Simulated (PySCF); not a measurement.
# C3H5NO3Si2 (SMILES C#C[Si](O)(O)O[SiH2]C#N): what the fields show

The calculation's input:

```
{"job": {"kind": "nmr", "xc": "PBE0", "basis": "pcSseg-1"}, "charge": 0, "multiplicity": 1}
C     -2.003873    -1.710854    -1.184099
C     -1.522029    -0.664032    -0.846090
Si    -0.718427     0.911819    -0.294504
O      0.113516     1.640599    -1.471827
O     -1.789847     1.976993     0.299332
O      0.352470     0.514919     0.867243
Si     1.806762    -0.065193     1.250549
C      2.025851    -1.739707     0.439901
N      2.173391    -2.768739    -0.041412
H     -2.430454    -2.623509    -1.486907
H     -0.333947     2.205026    -2.094988
H     -2.272994     1.781876     1.096186
H      2.867887     0.802577     0.748664
H      1.731016    -0.262249     2.695785
```

Launched as:

```sh
OMP_NUM_THREADS=1 python probes_run.py task.json out
```

Geometry: GFN2-xTB.

The calculation used PBE0/pcSseg-1, SCF density, gas phase, non-relativistic (PySCF 2.14.0).

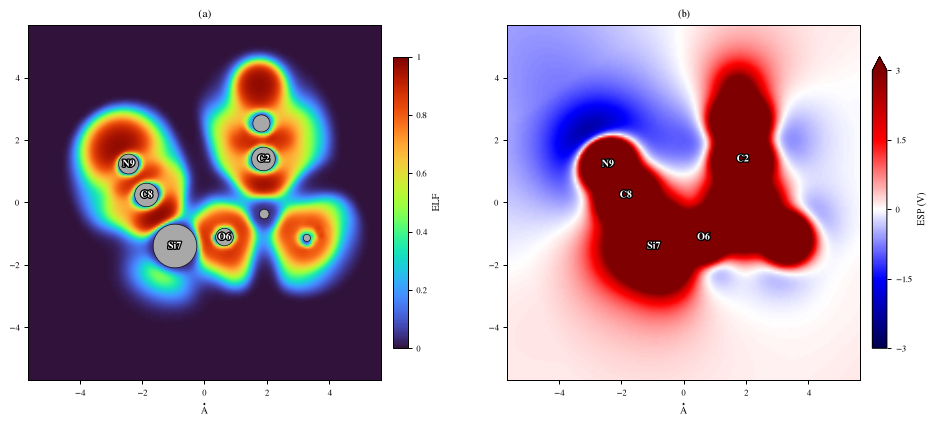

Figure 1. (a) electron localisation function; (b) molecular electrostatic potential on the plane of atoms O6, Si7 and C8. Grey discs cover the atomic cores in the ELF map.

**What does the map show?**

- Atoms in the plane: C, O, Si and N.
- C–N (1.15 Å): the ELF peaks at about 0.90 between the atoms; a multiple bond.
- Si–O (1.61 Å): the ELF peaks at about 0.85 between the atoms, as expected for a short, strongly polar bond.
- C–Si (1.87 Å): the ELF peaks at about 1 between the atoms: a shared electron pair.
- The ELF also peaks beside O6 and N9, away from the bonds: lone-pair regions.
- In this plane, outside the dense part of the molecule, the potential is most negative (−2.2 V) near N9.

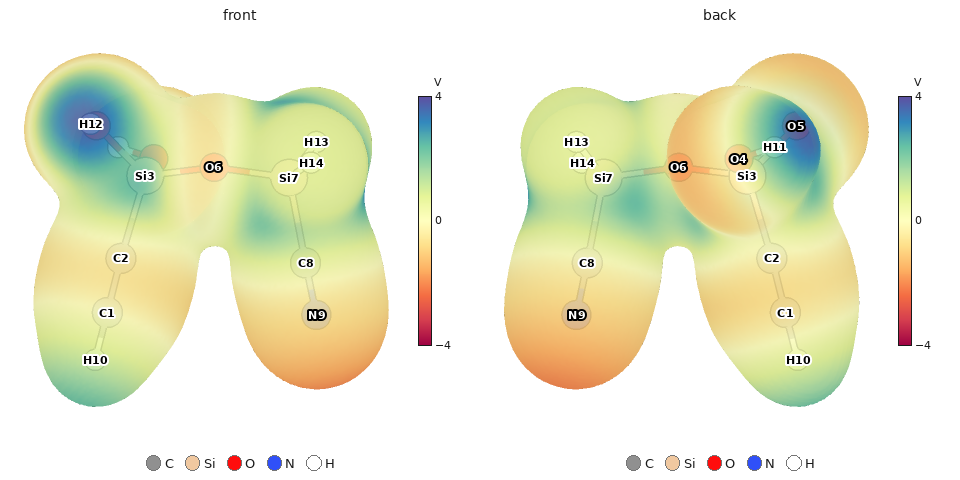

Figure 2. The molecular electrostatic potential painted on the density surface at 0.004 e/bohr³, seen from the front and from behind; red is negative and blue positive.

**Where is the surface potential most negative and most positive?**

The most negative region (about −2.0 V) lies over N9, the most positive (about +3.5 V) over H11 and H12. N9 is a likely acceptor of a hydrogen bond.

**How polar is the molecule by this calculation?**

Its dipole moment is 3.45 D.

Time and hardware: the PBE0/pcSseg-1 NMR shielding run behind this (14 atoms in its input) took 72 s (wall time) on one thread of Arm Neoverse N1, with a peak memory of 0.84 GiB. The host was shared with other jobs, which can slow a run.
